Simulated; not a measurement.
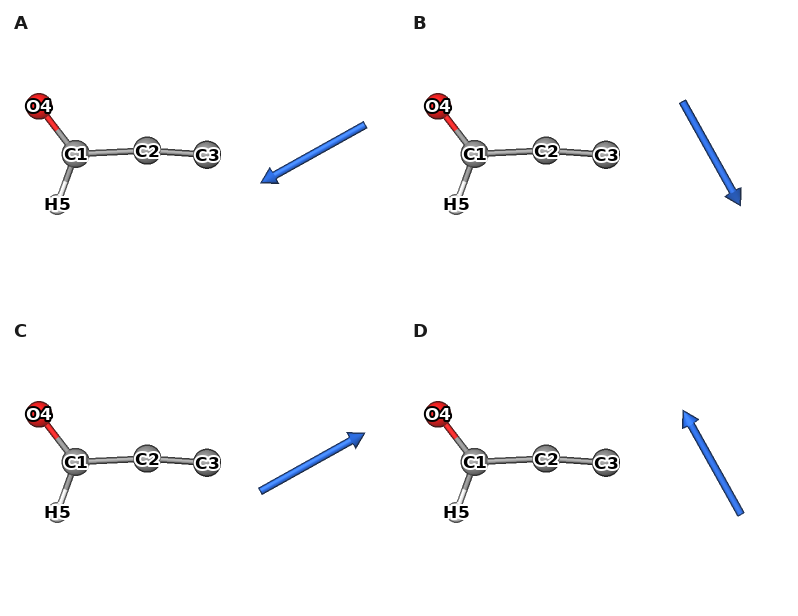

The same molecule four times, each with an arrow. State: neutral, doublet. The computed structure is the end point of a PBE0-D4/def2-TZVP optimisation. No frequency run is at hand to confirm it as a minimum. Method: UKS PBE0-D4/def2-TZVP.

Which arrow points along the dipole moment, from the negative to the positive end?

Answer. B. The dipole moment is 2.00 D; it points from the side of O4 to the side of C3 (the outermost atoms at the two ends).

The PBE0-D4/def2-TZVP run behind this (5 atoms in its input) took 45 s on 2 threads of Arm Neoverse V2. The host was shared with other jobs. The program was a development build.
